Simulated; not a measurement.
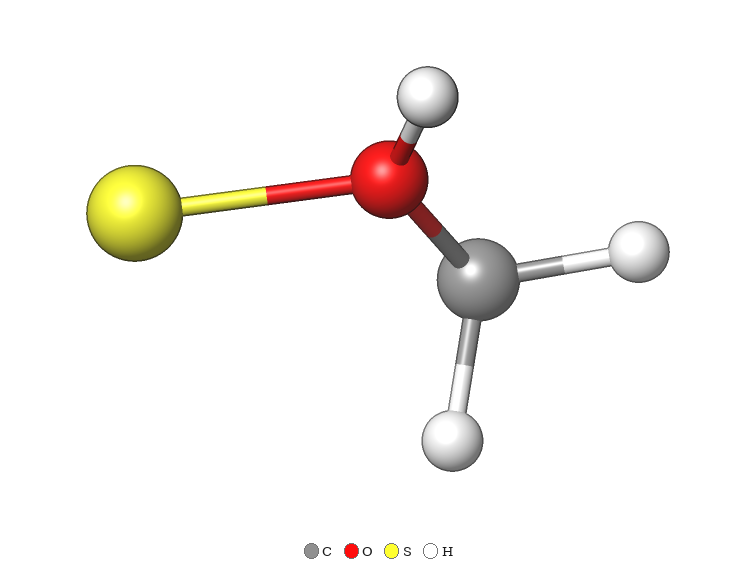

The structure as it stands in the input.

The calculation was set up as follows.

```yaml
crystal:
  periodic: [false, false, false]
  atoms:
    - {symbol: C, position_ang: [-0.337045, 0.278847, -0.136232]}
    - {symbol: O, position_ang: [0.593982, 0.027992, 0.857024]}
    - {symbol: S, position_ang: [1.549486, -1.378636, 0.511437]}
    - {symbol: H, position_ang: [0.888097, 0.422615, 1.692888]}
    - {symbol: H, position_ang: [0.139888, 0.452270, -1.116376]}
    - {symbol: H, position_ang: [-0.903827, 1.179897, 0.147958]}
basis:
  gaussian: {orbitals: def2-SVPD}
total_charge: -1
hamiltonian: {xc: pbe, dispersion: d4}
relax: {f_tol: 0.03, max_steps: 250}
```

It was started with:

```sh
dft run in.yaml --threads 2 --pin off --events-out ev --progress --plain --max-ram 4352MiB
```

Output (its end):

```
mean field -13955.45525894 eV, -512.8535214188 hartree, gradient 1.9e-5 eV, S^2 0.000000; 1 other end points of the search recorded, 0 dependent functions left out
the calculation of the forces begins
reference -13955.45530247 eV, -512.8535230186 hartree; 17, 17 occupied and 77, 77 virtual orbitals, 816 factors
Total energy: -13955.55410971 eV, -512.8571541176 hartree
Atom 0 at    -0.257713     0.763017     0.116769 Å, force    -0.010447    -0.018692    -0.024219 eV/Å
Atom 1 at    -0.510475     1.519529     1.067783 Å, force     0.004174     0.003085     0.006969 eV/Å
Atom 2 at     0.982341    -1.481544     0.646225 Å, force     0.022296     0.012993     0.011237 eV/Å
Atom 3 at     2.113744    -0.799093     0.988165 Å, force    -0.015835    -0.014526    -0.006176 eV/Å
Atom 4 at     0.630139     0.917300    -0.552259 Å, force    -0.009329     0.001404     0.009756 eV/Å
Atom 5 at    -1.027455     0.063776    -0.309984 Å, force     0.009142     0.015736     0.002434 eV/Å
Dipole moment:    -0.114413     0.320966    -0.333023 e Å
```

The run behind this (6 atoms in its input) needed 53 s of wall time on 2 threads of Arm Neoverse V1. The host was shared, and the program was a development build.
